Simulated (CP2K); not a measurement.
**GFN2-xTB run of C8H6 (SMILES C#Cc1ccccc1)**

What is the vertical ionisation energy of C8H6 at GFN2-xTB? 

Program for the calculation: CP2K 2026.2.

3 further runs of the same task are left out: 2 that didn't finish, 1 set aside as unsound or not needed.

**1. The system as given**

The species is C8H6 (14 atoms), meant as a singlet with charge 0. SMILES: `C#Cc1ccccc1`. The coordinates come from a GFN2-xTB relaxation.

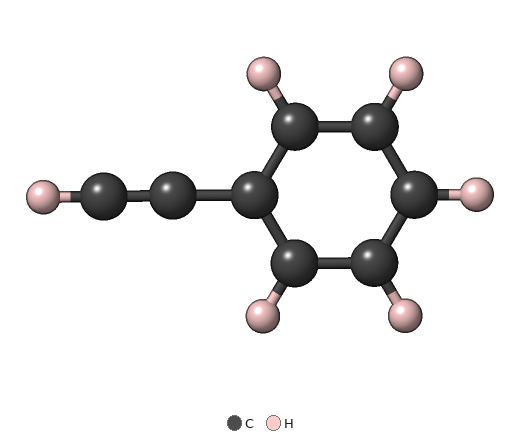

The structure, seen from a chosen angle (carbon dark grey, hydrogen pink).

**2. Energy and forces at GFN2-xTB**

job.inp

```
&GLOBAL
  PROJECT job
  RUN_TYPE ENERGY_FORCE
  PRINT_LEVEL MEDIUM
&END GLOBAL

&FORCE_EVAL
  METHOD QS
  &DFT
    &QS
      METHOD XTB
      EPS_DEFAULT 1.0E-10
      &XTB
        GFN_TYPE TBLITE
        &TBLITE
          METHOD GFN2
        &END TBLITE
        CHECK_ATOMIC_CHARGES F
      &END XTB
    &END QS
    &POISSON
      PERIODIC NONE
      POISSON_SOLVER ANALYTIC
    &END POISSON
    &SCF
      SCF_GUESS ATOMIC
      EPS_SCF 1.0E-06
      MAX_SCF 150
      ADDED_MOS 4
      &DIAGONALIZATION
        ALGORITHM STANDARD
      &END DIAGONALIZATION
      &MIXING
        METHOD DIRECT_P_MIXING
        ALPHA 0.4
      &END MIXING
    &END SCF
    &PRINT
      &MOMENTS
        PERIODIC F
        REFERENCE COM
        MAX_MOMENT 1
      &END MOMENTS
      &MO ON
        ENERGIES T
        OCCUPATION_NUMBERS T
        NDIGITS 6
        &EACH
          QS_SCF 0
        &END EACH
        ADD_LAST NUMERIC
      &END MO
      &HIRSHFELD OFF
      &END HIRSHFELD
    &END PRINT
  &END DFT
  &SUBSYS
    &CELL
      ABC 11.5 12.2 14.8
      PERIODIC NONE
    &END CELL
    &COORD
      C      1.318520    -0.521340     3.018470
      C      0.840230    -0.322870     1.935430
      C      0.280490    -0.104500     0.652740
      C      0.563680     1.068040    -0.047190
      C      0.018510     1.271070    -1.300350
      C     -0.809950     0.314510    -1.865010
      C     -1.095680    -0.850790    -1.171280
      C     -0.555450    -1.063930     0.082350
      H      1.736710    -0.690490     3.965340
      H      1.210310     1.809690     0.399150
      H      0.240320     2.179930    -1.841010
      H     -1.232950     0.477090    -2.845460
      H     -1.742040    -1.596000    -1.611730
      H     -0.772690    -1.970410     0.628540
    &END COORD
    &TOPOLOGY
      &CENTER_COORDINATES
      &END CENTER_COORDINATES
    &END TOPOLOGY
  &END SUBSYS
  &PRINT
    &FORCES ON
    &END FORCES
  &END PRINT
&END FORCE_EVAL
```

Command:

```
$ OMP_NUM_THREADS=1 cp2k.psmp -i job.inp -o job.out
```

The log of the run:

```text
CP2K| version string:                                       CP2K version 2026.2
[...]
 GLOBAL| Method name                                                        CP2K
[...]
 GLOBAL| Run type                                                   ENERGY_FORCE
[...]
                             - Atoms:                                         14
[...]
                             - Spherical basis functions:                     38
[...]
 Number of electrons:                                                         38
[...]
  *** SCF run converged in    13 steps ***
[...]
  Fermi energy:                                                -0.27432940229912
[...]
 TB_DIPOLE| Moment [Debye]         -0.10405442       0.03920254      -0.24211908
 TB_DIPOLE| Derivative [a.u.]       0.00000000       0.00000000       0.00000000
[...]
 ENERGY| Total FORCE_EVAL ( QS ) energy [hartree]            -20.097841384501084
 FORCES| Atomic forces [hartree/bohr]
 FORCES|   Atom     x               y               z               |f|
 FORCES|      1 -8.13390707E-05  1.33465789E-04 -1.72015302E-04   2.32418642E-04
 FORCES|      2  6.88821240E-05 -2.50118026E-04 -2.03271824E-04   3.29580352E-04
 FORCES|      3  7.34390205E-05  1.67611222E-04  3.31435395E-04   3.78597718E-04
 FORCES|      4  1.51861462E-05 -1.16608781E-04  1.18594263E-04   1.67011455E-04
 FORCES|      5  3.56367449E-05  2.14243146E-04 -1.05086001E-04   2.41274058E-04
 FORCES|      6 -8.80764997E-05 -7.91046892E-05 -1.37179448E-05   1.19177194E-04
 FORCES|      7  8.70453541E-05  1.83515282E-04 -1.23841454E-04   2.37889592E-04
 FORCES|      8 -4.87627425E-05 -1.66830007E-04 -9.75527820E-05   1.99315332E-04
 FORCES|      9  1.76310273E-05  5.58989275E-05  2.08889400E-04   2.16956965E-04
 FORCES|     10  7.70039868E-06 -2.25012785E-05 -5.24199769E-05   5.75626412E-05
 FORCES|     11 -1.00975244E-05 -3.50358388E-05  2.17024694E-05   4.24319122E-05
 FORCES|     12 -1.98919121E-05  9.27059984E-06  1.66773612E-05   2.75638634E-05
 FORCES|     13 -3.68078095E-05 -6.64405396E-05  5.06817006E-05   9.13115268E-05
[...]
```

Run time: 0.45 s. Hardware: 1 thread of Arm Neoverse N1, shared host; peak memory 0.14 GiB.

**3. The doublet cation at the same level**

job.inp

```
&GLOBAL
    PROJECT job
    RUN_TYPE ENERGY_FORCE
    PRINT_LEVEL MEDIUM
&END GLOBAL

&FORCE_EVAL
    METHOD QUICKSTEP
    &DFT
        CHARGE 1
        MULTIPLICITY 2
        SPIN_POLARIZED T
        &QS
            METHOD XTB
            EPS_DEFAULT 1.0E-10
            &XTB
                GFN_TYPE TBLITE
                &TBLITE
                    METHOD GFN2
                &END TBLITE
                CHECK_ATOMIC_CHARGES F
            &END XTB
        &END QS
        &POISSON
            PERIODIC NONE
            POISSON_SOLVER ANALYTIC
        &END POISSON
        &SCF
            SCF_GUESS ATOMIC
            EPS_SCF 1.0E-06
            MAX_SCF 150
            ADDED_MOS 8
            &DIAGONALIZATION
                ALGORITHM STANDARD
            &END DIAGONALIZATION
            &MIXING
                METHOD DIRECT_P_MIXING
                ALPHA 0.4
            &END MIXING
            &SMEAR ON
                METHOD FERMI_DIRAC
                ELECTRONIC_TEMPERATURE [K] 300
            &END SMEAR
        &END SCF
        &PRINT
            &MOMENTS
                PERIODIC F
                REFERENCE COM
                MAX_MOMENT 1
            &END MOMENTS
            &MO ON
                ENERGIES T
                OCCUPATION_NUMBERS T
                NDIGITS 6
                &EACH
                    QS_SCF 0
                &END EACH
                ADD_LAST NUMERIC
            &END MO
            &HIRSHFELD OFF
            &END HIRSHFELD
        &END PRINT
    &END DFT
    &SUBSYS
        &CELL
            ABC [angstrom] 11.5 12.2 14.8
            PERIODIC NONE
        &END CELL
        &COORD
            C      1.318520    -0.521340     3.018470
            C      0.840230    -0.322870     1.935430
            C      0.280490    -0.104500     0.652740
            C      0.563680     1.068040    -0.047190
            C      0.018510     1.271070    -1.300350
            C     -0.809950     0.314510    -1.865010
            C     -1.095680    -0.850790    -1.171280
            C     -0.555450    -1.063930     0.082350
            H      1.736710    -0.690490     3.965340
            H      1.210310     1.809690     0.399150
            H      0.240320     2.179930    -1.841010
            H     -1.232950     0.477090    -2.845460
            H     -1.742040    -1.596000    -1.611730
            H     -0.772690    -1.970410     0.628540
        &END COORD
        &TOPOLOGY
            &CENTER_COORDINATES
            &END CENTER_COORDINATES
        &END TOPOLOGY
    &END SUBSYS
    &PRINT
        &FORCES ON
        &END FORCES
    &END PRINT
&END FORCE_EVAL
```

Command:

```
$ OMP_NUM_THREADS=1 cp2k.psmp job.inp > job.out
```

The log of the run:

```text
CP2K| version string:                                       CP2K version 2026.2
[...]
 GLOBAL| Method name                                                        CP2K
[...]
 GLOBAL| Run type                                                   ENERGY_FORCE
[...]
                             - Atoms:                                         14
[...]
                             - Spherical basis functions:                     38
[...]
 Number of electrons:                                                         19
[...]
  *** SCF run converged in    18 steps ***
[...]
  Fermi energy:                                                -0.60863191774897
[...]
 TB_DIPOLE| Moment [Debye]          0.25490965      -0.10840874       0.56076935
 TB_DIPOLE| Derivative [a.u.]       0.00000000       0.00000000       0.00000000
[...]
 ENERGY| Total FORCE_EVAL ( QS ) energy [hartree]            -19.601674465854071
 FORCES| Atomic forces [hartree/bohr]
 FORCES|   Atom     x               y               z               |f|
 FORCES|      1  1.01013779E-02 -4.06385336E-03  2.30695903E-02   2.55099733E-02
 FORCES|      2 -1.92638995E-02  7.54825938E-03 -4.42985916E-02   4.88921186E-02
 FORCES|      3  1.39847053E-02 -5.19169695E-03  3.22036209E-02   3.54908283E-02
 FORCES|      4  4.45895714E-03  2.29648559E-02 -1.58102438E-02   2.82352742E-02
 FORCES|      5  1.41294544E-02  1.40692775E-02  1.19480351E-02   2.32452489E-02
 FORCES|      6 -5.33572944E-03  1.91611780E-03 -1.21871743E-02   1.34413069E-02
 FORCES|      7 -2.68828799E-03 -1.80060843E-02  1.38860613E-02   2.28969138E-02
 FORCES|      8 -1.72784650E-02 -1.83253605E-02 -1.34873308E-02   2.85704792E-02
 FORCES|      9  2.34299666E-03 -9.06700153E-04  5.35849022E-03   5.91820547E-03
 FORCES|     10  8.62622493E-05  5.55337065E-04 -4.36206911E-04   7.11418934E-04
 FORCES|     11  2.19625075E-04 -3.79731976E-05  4.82888017E-04   5.31843938E-04
 FORCES|     12 -4.27299941E-04  1.66138549E-04 -9.15063250E-04   1.02348816E-03
 FORCES|     13  1.27788991E-04 -2.19313868E-04  5.09246183E-04   5.68999362E-04
[...]
```

Run time: 0.53 s. Hardware: 1 thread of Arm Neoverse N1, shared host; peak memory 0.14 GiB.

**4. What came out**

At GFN2-xTB:

| quantity | value |
| --- | --- |
| singlet C8H6: total energy | -20.09784 Eh |
| singlet C8H6: dipole moment (from atomic charges alone) | 0.27 D |
| singlet C8H6: HOMO energy | -10.57 eV |
| singlet C8H6: LUMO energy | -6.59 eV |
| singlet C8H6: HOMO–LUMO gap | 3.98 eV |
| singlet C8H6: largest force on an atom | 0.019 eV/Å |
| doublet cation: total energy | -19.60167 Eh |
| doublet cation: HOMO energy (highest over α and β) | -16.70 eV |
| doublet cation: LUMO energy (lowest over α and β) | -16.45 eV |
| doublet cation: largest force on an atom | 2.514 eV/Å |
| vertical ionisation energy (to the doublet cation) | 13.501 eV |

Removing an electron at fixed nuclei costs 13.50 eV (1303 kJ/mol). xTB total energies overstate such differences by several eV unless an empirical shift is taken off; none is applied here. The dipole (singlet C8H6) comes from point charges on the atoms alone, without atomic dipoles, so it is partial.
